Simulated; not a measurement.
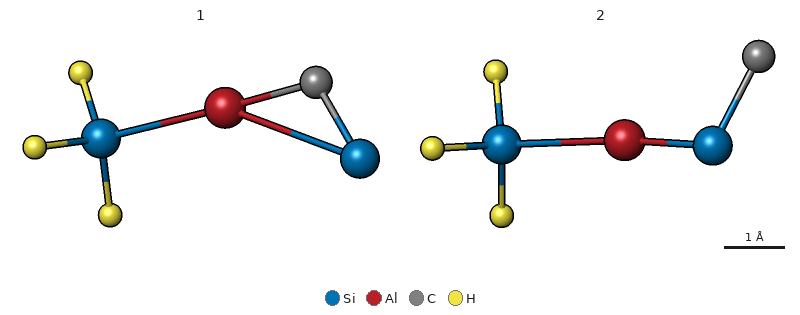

Two geometries of CH3AlSi2, drawn at one scale. One is the start of a relaxation, the other its converged end. Style: ball-and-stick. Shown at a tilt.

All numbers below come from RKS PBE-D4/def2-SVP. Settings: force threshold 0.03 eV/Å; at most 250 steps.

### Which one is relaxed?

Structure 1 is the relaxed one. The atom that moves furthest after the best rigid fit is a Si atom (0.99 Å). Largest moves by element: Si 0.99 Å, C 0.89 Å, Al 0.57 Å, H 0.31 Å. Among the contacts that change: Al–Si 1.781 → 2.966 Å, Al–C 2.829 → 1.800 Å, C–Si 1.690 → 1.713 Å, H–Si 1.486 → 1.505 Å. New bonds form, among them: Al–C (2.83 → 1.80 Å). After 10 geometry steps the energy has fallen by 124.8 kcal/mol. Largest force component: 14 eV/Å at the start, 0.016 eV/Å at the end. The run took 16 s on 2 threads of Arm Neoverse V1 (shared host).
